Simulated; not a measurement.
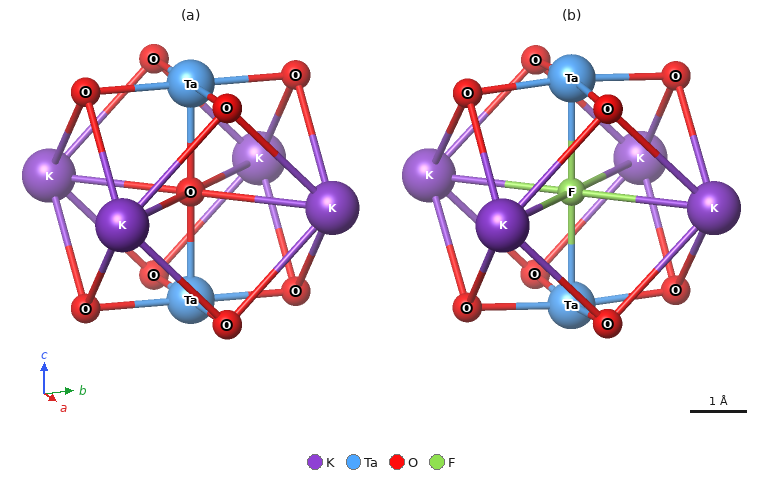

Left: perfect KTaO$_{3}$. Right: the same region with one point defect, after relaxing the atoms in a supercell of 40 sites. The picture is a ball-and-stick view of the atoms within 3.3 Å of one point, seen slightly off an axis.

Computed with DFT, PBEsol, PAW, plane waves. Settings: plane-wave cutoff 420 eV; k-point mesh 1 × 1 × 1; mesh shifted by (0.25, 0.25, 0.25); collinear spin. Fermi-Dirac smearing of 0.01 eV. The axes drawn are those of the host's conventional cell.

> Which defect is it?

An oxygen atom is replaced by fluorine.

The charge state of the cell is 0.

> What does the relaxation do around it?

In the host the O atom has 2 Ta at 1.99 Å; the F atom ends with 2 Ta at 2.09 Å. Of the host's atoms, a tantalum atom moves furthest from its site, by 0.10 Å. The cell's net moment is 1.00 μB.

Limits of the set-up: the periodic images lie only 8.0 Å apart, so the values are limited by the cell's size.

Timing: the PBEsol relaxation behind this (40 atoms in its input) took 7.9 s of wall time on one NVIDIA GB200 GPU, with 8 threads of Arm Neoverse V2. The machine was shared, so the time is rough. The program was a development build.
